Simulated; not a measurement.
# Sb₂Se₃ quintuple layer monolayer from above and from the side

Sb₂Se₃ quintuple layer monolayer; a = 4.007 Å in the plane. The picture shows the structure after relaxing cell and atoms with PBE with D3(BJ) dispersion.

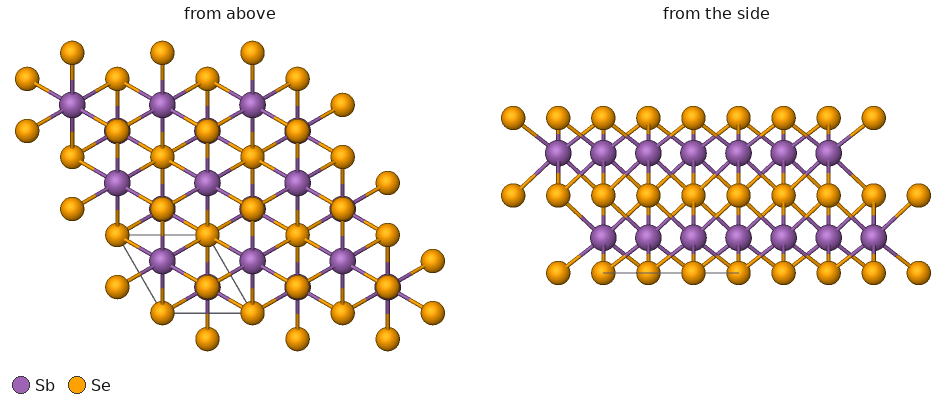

From bottom to top the planes hold Se, Sb, Se, Sb, Se, and the layer measures 6.89 Å from the lowest to the highest nuclei. Around each Sb lie six Se, at the corners of a distorted octahedron, 2.79–2.98 Å away. Seen from above, the upper and lower neighbours of Sb show at different places, turned by about 60°, which tells the octahedron from a prism.

Cost of the run (cell relaxation, PBE-D3(BJ), Sb2Se3, 5 atoms, k-mesh 12×12×1, cutoff 420 eV): 87 s of wall time on 2 threads of Arm Neoverse V2, shared host.
